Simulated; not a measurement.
# La2O3 (P-3m1) under biaxial strain in the (0001) plane, that of a and b

Wanted: the shifts of the zone-centre modes of La2O3 (P-3m1) with strain.

Method: DFT LDA, scalar-relativistic, plane waves, PAW; PAW set soft_1.

### Step 1. The starting structure

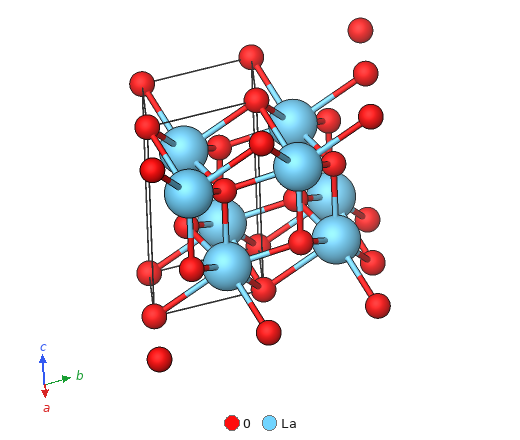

The starting structure, seen slightly off an axis (oxygen red, lanthanum blue). 2×2×1 cells are drawn. Bonds to atoms that aren't drawn are left out. Some periodic images of atoms are drawn too.

Structure file:

```cif
data_structure
_symmetry_space_group_name_H-M 'P 1'
_symmetry_Int_Tables_number 1
_cell_length_a 3.9308
_cell_length_b 3.9308
_cell_length_c 6.1120
_cell_angle_alpha 90.000
_cell_angle_beta 90.000
_cell_angle_gamma 120.000
_cell_volume 81.78
loop_
_atom_site_label
_atom_site_type_symbol
_atom_site_fract_x
_atom_site_fract_y
_atom_site_fract_z
_atom_site_occupancy
O1 O 0.66667 0.33333 0.35411 1
O2 O 0.33333 0.66667 0.64589 1
O3 O 0.00000 0.00000 0.00000 1
La4 La 0.66667 0.33333 0.75376 1
La5 La 0.33333 0.66667 0.24624 1
```

### Step 2. Bringing the structure to rest

Harmonic phonons are second derivatives at a point where the forces vanish, and they are wanted at zero stress, so atoms and cell are relaxed first.

Contents of input.yaml:

```yaml
crystal:
  lattice:
    - [3.930777878, 0.0, 0.0]
    - [-1.965388939, 3.404153499, 0.0]
    - [0.0, 0.0, 6.11195352]
  atoms:
    - { symbol: O, position: [0.66666667, 0.33333333, 0.35410935] }
    - { symbol: O, position: [0.33333333, 0.66666667, 0.64589065] }
    - { symbol: O, position: [0.0, 0.0, 0.0] }
    - { symbol: La, position: [0.66666667, 0.33333333, 0.75376432] }
    - { symbol: La, position: [0.33333333, 0.66666667, 0.24623568] }
kpoints:
  mp_grid: { grid: [9, 9, 4] }
hamiltonian:
  xc: lda
  pseudopotentials: { kind: paw, paw: { folder: soft_1 }, xc_functional: pbe }
scf:
  occupations: { method: gaussian, width: 0.02 }
output:
  forces: true
  stress: true
  eigenvalues: true
relax:
  adjacent_minimum: "off"
  f_tol: 0.005
  max_steps: 80
  cell: { stress_tol: 0.05 }
```

Command:

```bash
dft run input.yaml --threads 8 --pin off --max-ram 16384MiB --backend cpu --events-out ev --progress --plain --runs-dir out
```

Numbers of over 12 decimals in the logs are rounded to 6 here.

The program printed:

```text
Engine: dft, aarch64-unknown-linux-gnu
Pseudopotentials: kind: paw
Pseudopotential: O, paw, valence charge 6, recommended cutoff 420 eV (normal), soft_1/O.paw
Pseudopotential: La, paw, valence charge 11, recommended cutoff 420 eV (normal), soft_1/La.paw
Functional definition: SPW92
  exchange = slater_x
  correlation = pw_c
Crystal: 5 atoms, lattice volume = 81.784 Å³
Basis set: ecut = 420 eV, 1641 PW (Γ)
Bands: 25, of which v1, the nominal top of the filled ones, is band 20 counted from 1 (19 counted from 0)
Symmetry: 12 space group operations
Space group: P-3m1 (ITA 164), of the structure as read, at distance tolerance 4.3e-5 Å
k-points: 43 of 324
Non-local potential: O, projectors of the file, l = 0: 2, l = 1: 2, l = 2: 1
Non-local potential: La, projectors of the file, l = 0: 3, l = 1: 2, l = 2: 2, l = 3: 3
PAW form: soft (Blöchl's): semilocal exchange-correlation on the pseudo side does not see the compensation charge
PAW frozen core: O, regenerated for the run's functional, and the local potential with it (the file was generated under x = pbe(κ = 0.804, μ = 0.219515), c = pbe(β = 0.066725))
PAW frozen core: La, regenerated for the run's functional, and the local potential with it (the file was generated under x = pbe(κ = 0.804, μ = 0.219515), c = pbe(β = 0.066725))
PAW one-centre angular grid: O, 110 points (default); XC on 64 Gauss nodes
PAW one-centre angular grid: La, 590 points (default); XC on 64 Gauss nodes
Initial density: superposition of atomic densities (chi_scale 0.1, normalization cell, long waves kept (reshape's long-wave potential 0.03 eV rms))
Initial wavefunctions: pseudopotential atomic-orbital guess
Functional: x = slater, c = lda
SCF iter   1: F=—  HF=-13829.049818 eV  |F-HF|=—  |Δ(HF+E_count)|=         —  Δρ=7.46e-2  dr2=4.25e0  ethr=3.10e-3  ⟨swp⟩=5.1  Hψ=4833  notcnv=0
preconditioner: auto → Resta (q_TF=auto, 2.422 Å⁻¹)  ε∞=5.7  [insulator: Δε(μ)=2.740 eV  Ē_g=11.373 eV  σ=0.020 eV  W_gap=1.00  n_scr=22 (ndim 8)  ℏωp=24.6 eV  f_vac=0.000  D(μ)=0.00/eV (n_scr^D=0)  ε∞_Penn≈5.7]
SCF iter   2: F=—  HF=-13828.442259 eV  |F-HF|=—  |Δ(HF+E_count)|=   6.08e-1  Δρ=3.64e-2  dr2=1.25e0  ethr=3.10e-3  ⟨swp⟩=5.6  Hψ=2949  notcnv=0  defer=45
SCF iter   3: F=—  HF=-13828.277008 eV  |F-HF|=—  |Δ(HF+E_count)|=   1.65e-1  Δρ=1.61e-2  dr2=2.90e-1  ethr=3.10e-3  ⟨swp⟩=2.6  Hψ=1961  notcnv=0  defer=43
SCF iter   4: F=—  HF=-13828.235654 eV  |F-HF|=—  |Δ(HF+E_count)|=   4.14e-2  Δρ=6.14e-3  dr2=3.37e-2  ethr=7.24e-4  ⟨swp⟩=4.5  Hψ=2040  notcnv=0  defer=43
SCF iter   5: F=—  HF=-13828.231747 eV  |F-HF|=—  |Δ(HF+E_count)|=   3.91e-3  Δρ=3.86e-3  dr2=1.21e-2  ethr=8.42e-5  ⟨swp⟩=4.5  Hψ=2272  notcnv=0  defer=43
SCF iter   6: F=—  HF=-13828.230365 eV  |F-HF|=—  |Δ(HF+E_count)|=   1.38e-3  Δρ=1.10e-3  dr2=1.03e-3  ethr=3.03e-5  ⟨swp⟩=3.3  Hψ=1711  notcnv=0  defer=43
SCF iter   7: F=—  HF=-13828.230780 eV  |F-HF|=—  |Δ(HF+E_count)|=   4.15e-4  Δρ=2.26e-4  dr2=5.10e-5  ethr=2.57e-6  ⟨swp⟩=3.2  Hψ=2020  notcnv=0  defer=43
SCF iter   8: F=—  HF=-13828.230786 eV  |F-HF|=—  |Δ(HF+E_count)|=   5.42e-6  Δρ=3.84e-5  dr2=1.68e-6  ethr=1.28e-7  ⟨swp⟩=2.4  Hψ=1886  notcnv=0  defer=43
SCF iter   9: F=-13828.230786 eV  HF=-13828.230786 eV  |F-HF|=2.62e-8  |Δ(HF+E_count)|=   1.02e-7  Δρ=8.24e-6  dr2=5.47e-8  ethr=2.50e-10  ⟨swp⟩=16.2  Hψ=8076  notcnv=0
SCF 1 converged in 9 iterations: F = -13828.230786 eV  dr2 = 5.47e-8
  greatest PAW one-centre occupation: 0.972 electrons in one spin orbital (limit 2), on the La atom at site 4 (counted from 0), in its partial waves of l = 0
relax step   1: F+E_penalty+E_count = -13828.23078586 eV  Δ(F+E_penalty+E_count) = +0.000e0 eV  max|allowed force component| = 1.684e-1 eV/Å  Δτ_max = 0.0000 Å  P = -6.303 GPa  Ω = 81.784 Å³  (9 SCF iters, dr2 threshold 1.00e-7 eV, accepted)
Crystal: 5 atoms, lattice volume = 72.686 Å³
Basis set: ecut = 420 eV, 1435 PW (Γ)
Initial density: handed on by an earlier stage of this run
Initial wavefunctions: those handed on with the density
iter 1 solved again at ethr=4.39e-4 eV; its pass at ethr=3.10e-3 eV (dr2=1.76e-1 eV) is discarded
SCF iter   1: F=—  HF=-13828.206711 eV  |F-HF|=—  |Δ(HF+E_count)|=         —  Δρ=1.11e-2  dr2=1.78e-1  ethr=4.39e-4  ⟨swp⟩=1.3  Hψ=9801  notcnv=0
preconditioner: auto → Resta (q_TF=auto, 2.470 Å⁻¹)  ε∞=5.2  [insulator: Δε(μ)=3.576 eV  Ē_g=12.687 eV  σ=0.020 eV  W_gap=1.00  n_scr=22 (ndim 8)  ℏωp=26.1 eV  f_vac=0.005  D(μ)=0.00/eV (n_scr^D=0)  ε∞_Penn≈5.2]
SCF iter   2: F=—  HF=-13828.167861 eV  |F-HF|=—  |Δ(HF+E_count)|=   3.88e-2  Δρ=5.31e-3  dr2=3.66e-2  ethr=4.39e-4  ⟨swp⟩=4.3  Hψ=1984  notcnv=0
SCF iter   3: F=—  HF=-13828.158660 eV  |F-HF|=—  |Δ(HF+E_count)|=   9.20e-3  Δρ=3.48e-3  dr2=1.20e-2  ethr=9.15e-5  ⟨swp⟩=4.3  Hψ=2290  notcnv=0  defer=4
SCF iter   4: F=—  HF=-13828.156136 eV  |F-HF|=—  |Δ(HF+E_count)|=   2.52e-3  Δρ=8.92e-4  dr2=7.41e-4  ethr=3.00e-5  ⟨swp⟩=4.0  Hψ=1943  notcnv=0  defer=8
SCF iter   5: F=—  HF=-13828.155978 eV  |F-HF|=—  |Δ(HF+E_count)|=   1.58e-4  Δρ=1.64e-4  dr2=2.42e-5  ethr=1.85e-6  ⟨swp⟩=3.3  Hψ=2236  notcnv=0  defer=26
SCF iter   6: F=—  HF=-13828.155985 eV  |F-HF|=—  |Δ(HF+E_count)|=   6.45e-6  Δρ=6.31e-5  dr2=2.29e-6  ethr=6.04e-8  ⟨swp⟩=2.9  Hψ=2079  notcnv=0  defer=26
SCF iter   7: F=—  HF=-13828.155985 eV  |F-HF|=—  |Δ(HF+E_count)|=   4.43e-7  Δρ=6.32e-5  dr2=2.45e-6  ethr=1.25e-9  ⟨swp⟩=10.5  Hψ=6492  notcnv=0
SCF iter   8: F=-13828.155985 eV  HF=-13828.155985 eV  |F-HF|=8.66e-10  |Δ(HF+E_count)|=   4.85e-7  Δρ=7.20e-6  dr2=2.65e-8  ethr=1.25e-9  ⟨swp⟩=4.5  Hψ=4856  notcnv=0
SCF 2 converged in 8 iterations: F = -13828.155985 eV  dr2 = 2.65e-8
relax step   2: F+E_penalty+E_count = -13828.15598458 eV  Δ(F+E_penalty+E_count) = +7.480e-2 eV  max|allowed force component| = 4.446e-1 eV/Å  Δτ_max = 0.0558 Å  P = +10.497 GPa  Ω = 72.686 Å³  energy of the carried Pulay correction = +2.322e-2 eV  (8 SCF iters, dr2 threshold 5.00e-7 eV, rejected (line search))
Crystal: 5 atoms, lattice volume = 78.244 Å³
Basis set: ecut = 420 eV, 1533 PW (Γ)
iter 1 solved again at ethr=3.11e-4 eV; its pass at ethr=3.10e-3 eV (dr2=1.24e-1 eV) is discarded
SCF iter   1: F=—  HF=-13828.349386 eV  |F-HF|=—  |Δ(HF+E_count)|=         —  Δρ=8.84e-3  dr2=1.26e-1  ethr=3.11e-4  ⟨swp⟩=1.9  Hψ=9256  notcnv=0
preconditioner: auto → Resta (q_TF=auto, 2.440 Å⁻¹)  ε∞=5.0  [insulator: Δε(μ)=3.541 eV  Ē_g=12.525 eV  σ=0.020 eV  W_gap=1.00  n_scr=22 (ndim 8)  ℏωp=25.2 eV  f_vac=0.023  D(μ)=0.00/eV (n_scr^D=0)  ε∞_Penn≈5.0]
SCF iter   2: F=—  HF=-13828.323767 eV  |F-HF|=—  |Δ(HF+E_count)|=   2.56e-2  Δρ=4.48e-3  dr2=2.49e-2  ethr=3.11e-4  ⟨swp⟩=4.8  Hψ=2153  notcnv=0
SCF iter   3: F=—  HF=-13828.317806 eV  |F-HF|=—  |Δ(HF+E_count)|=   5.96e-3  Δρ=2.52e-3  dr2=8.94e-3  ethr=6.24e-5  ⟨swp⟩=3.6  Hψ=2340  notcnv=0  defer=23
SCF iter   4: F=—  HF=-13828.315738 eV  |F-HF|=—  |Δ(HF+E_count)|=   2.07e-3  Δρ=6.47e-4  dr2=4.40e-4  ethr=2.24e-5  ⟨swp⟩=3.4  Hψ=2012  notcnv=0  defer=29
SCF iter   5: F=—  HF=-13828.315631 eV  |F-HF|=—  |Δ(HF+E_count)|=   1.07e-4  Δρ=1.64e-4  dr2=2.43e-5  ethr=1.10e-6  ⟨swp⟩=2.7  Hψ=2031  notcnv=0  defer=30
SCF iter   6: F=—  HF=-13828.315638 eV  |F-HF|=—  |Δ(HF+E_count)|=   6.81e-6  Δρ=2.10e-4  dr2=2.67e-5  ethr=6.08e-8  ⟨swp⟩=2.0  Hψ=1819  notcnv=0  defer=30
SCF iter   7: F=—  HF=-13828.315633 eV  |F-HF|=—  |Δ(HF+E_count)|=   5.11e-6  Δρ=2.30e-5  dr2=4.74e-7  ethr=6.08e-8  ⟨swp⟩=2.0  Hψ=1683  notcnv=0  defer=30
SCF iter   8: F=—  HF=-13828.315633 eV  |F-HF|=—  |Δ(HF+E_count)|=   4.78e-8  Δρ=3.97e-6  dr2=1.38e-8  ethr=1.19e-9  ⟨swp⟩=2.0  Hψ=1787  notcnv=0  defer=30
SCF iter   9: F=—  HF=-13828.315633 eV  |F-HF|=—  |Δ(HF+E_count)|=   6.68e-9  Δρ=6.31e-7  dr2=3.16e-10  ethr=3.45e-11  ⟨swp⟩=2.7  Hψ=1880  notcnv=0  defer=30
SCF iter  10: F=-13828.315633 eV  HF=-13828.315633 eV  |F-HF|=3.64e-12  |Δ(HF+E_count)|=  1.16e-10  Δρ=1.27e-7  dr2=1.24e-11  ethr=1.00e-12  ⟨swp⟩=12.2  Hψ=6080  notcnv=0
SCF 3 converged in 10 iterations: F = -13828.315633 eV  dr2 = 1.24e-11
relax step   3: F+E_penalty+E_count = -13828.31563300 eV  Δ(F+E_penalty+E_count) = -8.485e-2 eV  max|allowed force component| = 4.986e-2 eV/Å  Δτ_max = 0.0108 Å  P = -0.625 GPa  Ω = 78.244 Å³  energy of the carried Pulay correction = +8.720e-3 eV  (10 SCF iters, accepted)
[...]
relax step   4: F+E_penalty+E_count = -13828.31773818 eV  Δ(F+E_penalty+E_count) = -2.105e-3 eV  max|allowed force component| = 2.657e-2 eV/Å  Δτ_max = 0.0035 Å  P = +0.056 GPa  Ω = 77.810 Å³  energy of the carried Pulay correction = +9.814e-3 eV  (6 SCF iters, dr2 threshold 5.00e-7 eV, accepted)
[...]
relax step   5: F+E_penalty+E_count = -13828.31794241 eV  Δ(F+E_penalty+E_count) = -2.042e-4 eV  max|allowed force component| = 7.022e-3 eV/Å  Δτ_max = 0.0013 Å  P = +0.005 GPa  Ω = 77.814 Å³  energy of the carried Pulay correction = +9.803e-3 eV  (5 SCF iters, dr2 threshold 8.01e-8 eV, accepted)
[...]
relax step   6: F+E_penalty+E_count = -13828.31793307 eV  Δ(F+E_penalty+E_count) = +9.340e-6 eV  max|allowed force component| = 1.803e-3 eV/Å  Δτ_max = 0.0008 Å  P = -0.002 GPa  Ω = 77.822 Å³  energy of the carried Pulay correction = +9.784e-3 eV  (5 SCF iters, dr2 threshold 3.08e-9 eV, accepted)
[...]
relax step   7: F+E_penalty+E_count = -13828.31068148 eV  Δ(F+E_penalty+E_count) = +7.252e-3 eV  max|allowed force component| = 1.919e-3 eV/Å  Δτ_max = 0.0000 Å  P = -0.179 GPa  Ω = 77.822 Å³  stress off target by 2.02e-1 GPa  SCF on the basis re-selected at this cell (its energy is not comparable with the rows above)  (7 SCF iters)
[...]
relax step   8: F+E_penalty+E_count = -13828.31101946 eV  Δ(F+E_penalty+E_count) = -3.380e-4 eV  max|allowed force component| = 5.104e-4 eV/Å  Δτ_max = 0.0006 Å  P = -0.004 GPa  Ω = 77.713 Å³  energy of the carried Pulay correction = +2.714e-4 eV  (5 SCF iters, dr2 threshold 1.02e-7 eV, accepted)
iter 1 solved again at ethr=5.03e-8 eV; its pass at ethr=3.10e-3 eV (dr2=2.01e-5 eV) is discarded
SCF iter   1: F=—  HF=-13828.310757 eV  |F-HF|=—  |Δ(HF+E_count)|=         —  Δρ=9.95e-6  dr2=1.57e-8  ethr=5.03e-8  ⟨swp⟩=4.1  Hψ=8609  notcnv=0
preconditioner: auto → Resta (q_TF=auto, 2.442 Å⁻¹)  ε∞=5.1  [insulator: Δε(μ)=3.761 eV  Ē_g=12.527 eV  σ=0.020 eV  W_gap=1.00  n_scr=22 (ndim 8)  ℏωp=25.3 eV  f_vac=0.016  D(μ)=0.00/eV (n_scr^D=0)  ε∞_Penn≈5.1]
SCF iter   2: F=—  HF=-13828.310758 eV  |F-HF|=—  |Δ(HF+E_count)|=   2.26e-7  Δρ=5.18e-6  dr2=5.22e-9  ethr=3.92e-11  ⟨swp⟩=3.0  Hψ=2057  notcnv=0
SCF iter   3: F=—  HF=-13828.310758 eV  |F-HF|=—  |Δ(HF+E_count)|=   1.60e-9  Δρ=2.00e-6  dr2=2.77e-9  ethr=1.30e-11  ⟨swp⟩=2.0  Hψ=1462  notcnv=0
SCF iter   4: F=—  HF=-13828.310758 eV  |F-HF|=—  |Δ(HF+E_count)|=  4.11e-10  Δρ=4.52e-7  dr2=1.98e-10  ethr=6.92e-12  ⟨swp⟩=2.0  Hψ=1644  notcnv=0
SCF iter   5: F=-13828.310758 eV  HF=-13828.310758 eV  |F-HF|=1.46e-11  |Δ(HF+E_count)|=  2.91e-11  Δρ=2.02e-7  dr2=4.68e-11  ethr=1.00e-12  ⟨swp⟩=7.4  Hψ=4736  notcnv=0
SCF 9 converged in 5 iterations: F = -13828.310758 eV  dr2 = 4.68e-11
relax step   9: F+E_penalty+E_count = -13828.31075762 eV  Δ(F+E_penalty+E_count) = +2.618e-4 eV  max|allowed force component| = 5.042e-4 eV/Å  Δτ_max = 0.0000 Å  P = -0.007 GPa  Ω = 77.713 Å³  stress off target by 1.23e-2 GPa  SCF on the basis re-selected at this cell (its energy is not comparable with the rows above)  (5 SCF iters)
basis re-selected at this cell: Δ(F+E_penalty+E_count) = +2.618e-4 eV, ΔP = -0.003 GPa vs the last step (what re-selecting the basis moved, of the pressure what is left beyond the Pulay correction that the steps carried, after the strain that the cell walked since its last selection, with what the two solves' SCF thresholds leave and, on support functions, any second-order correction that the steps lacked; it is no m [...]
SCF converged after 5 iterations
Free energy (F): -13828.310758 eV
Harris-Foulkes:  -13828.310758 eV  (|F-HF|=1.46e-11)
Internal energy: -13828.310758 eV  (E = F + TS)
E sigma→0 (E₀):  -13828.310758 eV
Fermi energy:    11.847109 eV
--- Per-component energies (eV) ---
  E_band       = 7.418177
  E_kinetic    = 882.283244
  E_local      = -1435.583105  (includes V_loc(G=0)·N_el)
  E_nonlocal   = 344.663227
  E_hartree    = 534.720997
  E_xc         = -499.664491
  E_vxc        = -567.317559  (∫ρ·V_xc dr)
  E_paw        = -10943.283416  (= ΣΔE_a)
  E_vpaw       = -286.071967  (= ΣTr[D̂ρ^β])
  E_aug_tail   = 0.002342  (compensation charges beyond the density's cutoff)
  E_ewald      = -2712.383972
  E_core_change = 0.934417  (= ΣΔE_core)
  E_smearing   = -0.000000  (= −TS)
  E_closure    = -0.000000  (closes the sum)
  Σ components = -13828.310758   (vs F -13828.310758, Δ=0.00e0)
--- Forces (eV/Å), atoms counted from 1 ---
  atom   1  O      0.00000000     0.00000000    -0.00050420
  atom   2  O     -0.00000000     0.00000000     0.00050420
  atom   3  O      0.00000000     0.00000000     0.00000000
  atom   4  La    -0.00000000     0.00000000     0.00022534
  atom   5  La    -0.00000000     0.00000000    -0.00022534
  max |Σ_I F_I| component: 4.86e-17 eV/Å
--- Stress (GPa, compression-positive) ---
       -0.004838      -0.000000       0.000000
        0.000000      -0.004838      -0.000000
        0.000000      -0.000000      -0.012258
  P = ⅓ Tr σ = -0.0073 GPa (-0.073 kbar)
--- Band table (eV; the first three rows and the last of 43) ---
  k-point 0: bands = [... 16 lower, 8.1394, 9.4969, 9.4969, 9.7828, 14.2551, 14.4892, 14.4892, 15.3343, ... 1 higher]
  k-point 1: bands = [... 16 lower, 8.5777, 9.4538, 9.5586, 9.5586, 14.4122, 14.5806, 14.5806, 15.2826, ... 1 higher]
  k-point 2: bands = [... 16 lower, 8.8611, 9.0495, 9.6308, 9.6308, 14.6670, 14.6670, 14.6709, 15.0697, ... 1 higher]
  k-point 42: bands = [... 16 lower, 9.3760, 9.6836, 9.6836, 9.7764, 14.1854, 14.8317, 14.9745, 14.9745, ... 1 higher]
--- Relaxed structure (7 steps of the walk, 6 accepted, 2 SCFs on fresh bases) ---
  F+E_penalty+E_count = -13828.31075762 eV   max|allowed force component| = 5.042e-4 eV/Å   (the final SCF, on the basis selected at the relaxed cell)
  cell:  # Å, volume = 77.7128 Å³
    - [3.883042, 0, -1.9358178879870334e-17]
    - [-1.941521, 3.362813, 9.679089439935167e-18]
    - [-3.009996830589124e-17, 0, 5.951384]
  atoms:
    - { symbol: O, position: [0.666667, 0.333333, 0.353420] }
    - { symbol: O, position: [0.333333, 0.666667, 0.646580] }
    - { symbol: O, position: [0, 0, 0] }
    - { symbol: La, position: [0.666667, 0.333333, 0.756017] }
    - { symbol: La, position: [0.333333, 0.666667, 0.243983] }
```

Run time: 17 s. Hardware: 8 threads of Arm Neoverse N1, shared host; peak memory 0.51 GiB.

Step by step:

```
step  energy less that of the first step (eV)  largest force component (eV/Å)  pressure (GPa)  volume (Å³)
   1                                   0.0000                          0.1684           -6.30        81.78
   2                                   0.0748                          0.4446           10.50        72.69
   3                                  -0.0848                          0.0499           -0.62        78.24
   4                                  -0.0870                          0.0266            0.06        77.81
   5                                  -0.0872                          0.0070            0.00        77.81
   6                                  -0.0871                          0.0018            0.00        77.82
  7*                                  -0.0799                          0.0019           -0.18        77.82
   8                                  -0.0802                          0.0005            0.00        77.71
  9*                                  -0.0800                          0.0005           -0.01        77.71
```

Relaxation steps marked * repeat the geometry before them on a plane-wave basis chosen anew for their cell, so energy and pressure can jump there. Relaxation step 2 was tried and not accepted.

The run keeps the 12 symmetry operations that it works with, so distortions that break them were not tested.

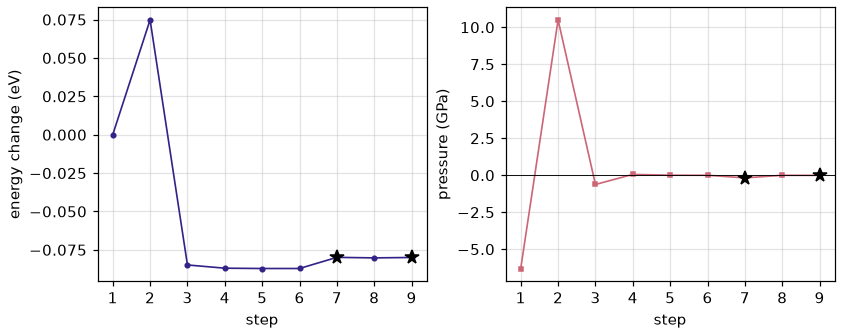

Energy and pressure along the relaxation. Stars mark steps on a basis chosen anew.

| conventional cell, symmetrised | before | after | change |
| --- | --- | --- | --- |
| a (Å) | 3.931 | 3.883 | -1.2 % |
| b (Å) | 3.931 | 3.883 | -1.2 % |
| c (Å) | 6.112 | 5.951 | -2.6 % |
| volume (Å³/atom) | 16.36 | 15.54 | -5.0 % |

The atoms that moved most (Å, as changes of fractional coordinates times the final cell):

| atom | dx | dy | dz | length |
| --- | --- | --- | --- | --- |
| La4 | 0.000 | 0.000 | 0.013 | 0.013 |
| La5 | 0.000 | 0.000 | -0.013 | 0.013 |

Final coordinates:

```cif
data_structure
_symmetry_space_group_name_H-M 'P 1'
_symmetry_Int_Tables_number 1
_cell_length_a 3.8830
_cell_length_b 3.8830
_cell_length_c 5.9514
_cell_angle_alpha 90.000
_cell_angle_beta 90.000
_cell_angle_gamma 120.000
_cell_volume 77.71
loop_
_atom_site_label
_atom_site_type_symbol
_atom_site_fract_x
_atom_site_fract_y
_atom_site_fract_z
_atom_site_occupancy
O1 O 0.66667 0.33333 0.35342 1
O2 O 0.33333 0.66667 0.64658 1
O3 O 0.00000 0.00000 0.00000 1
La4 La 0.66667 0.33333 0.75602 1
La5 La 0.33333 0.66667 0.24398 1
```

This step gave:

| Property | Result |
| --- | --- |
| pressure | -0.007312 GPa |
| gap on the k-mesh | 3.761 eV |
| volume per atom | 15.54 Å³ |

In this step the volume went from 16.36 to 15.54 Å³/atom.

### Step 3. Tight relaxation

Phonons need small forces and stress, so the relaxation is finished with tight tolerances on 9×9×4 k points.

input.yaml, the sections that differ from step 2:

```yaml
crystal:
  lattice:
    - [3.8830423842, 0.0, 0.0]
    - [-1.9415211921, 3.3628133487, 0.0]
    - [0.0, 0.0, 5.9513835811]
  atoms:
    - { symbol: O, position: [0.6666666667, 0.3333333333, 0.3534203769] }
    - { symbol: O, position: [0.3333333333, 0.6666666667, 0.6465796231] }
    - { symbol: O, position: [0.0, 0.0, 0.0] }
    - { symbol: La, position: [0.6666666667, 0.3333333333, 0.7560169117] }
    - { symbol: La, position: [0.3333333333, 0.6666666667, 0.2439830883] }
scf:
  occupations: { method: fixed }
relax:
  adjacent_minimum: "off"
  f_tol: 0.001
  max_steps: 60
  cell: { stress_tol: 0.01 }
# kpoints, hamiltonian, output: as in step 2
```

The program printed:

```text
[...]
Crystal: 5 atoms, lattice volume = 77.713 Å³
Basis set: ecut = 420 eV, 1519 PW (Γ)
Bands: 25, of which v1, the nominal top of the filled ones, is band 20 counted from 1 (19 counted from 0)
Symmetry: 12 space group operations
[...]
k-points: 43 of 324
[...]
cell:  # Å, volume = 77.7068 Å³
    - [3.883107, 0.0, 0.0]
    - [-1.941553, 3.362869, 0]
    - [0.0, 0, 5.950725]
  atoms:
    - { symbol: O, position: [0.666667, 0.333333, 0.353389] }
    - { symbol: O, position: [0.333333, 0.666667, 0.646611] }
    - { symbol: O, position: [0, 0, 0] }
    - { symbol: La, position: [0.666667, 0.333333, 0.756029] }
    - { symbol: La, position: [0.333333, 0.666667, 0.243971] }
[key lines of the parts left out:]
SCF converged after 5 iterations
Free energy (F): -13828.310781 eV
Fermi energy:    9.967765 eV
P = ⅓ Tr σ = -0.0003 GPa (-0.003 kbar)
```

Run time: 6.9 s. Hardware: 8 threads; peak memory 0.49 GiB; 47 s of CPU time.

Little changed from the start: no atom moved by 0.005 Å and no cell edge by 0.1 %.

Numbers from this step:

| Quantity | Value |
| --- | --- |
| pressure | -3.14e-4 GPa |

The largest force component left is 0.45 meV/Å and the pressure is 0.000 GPa, within the tolerances set. The cell now holds 15.54 Å³/atom.

(Continued in part 2 of 3.)

[Logs are printed without paths, hosts, clocks, repeated set-up lines and the standing remarks that a program may print on its own settings, such as how far it seeks lower states.]

[Hosts, paths, dates, database ids (printed as entryN), source tags and the programs' standing remarks are cut or masked in the printed files.]
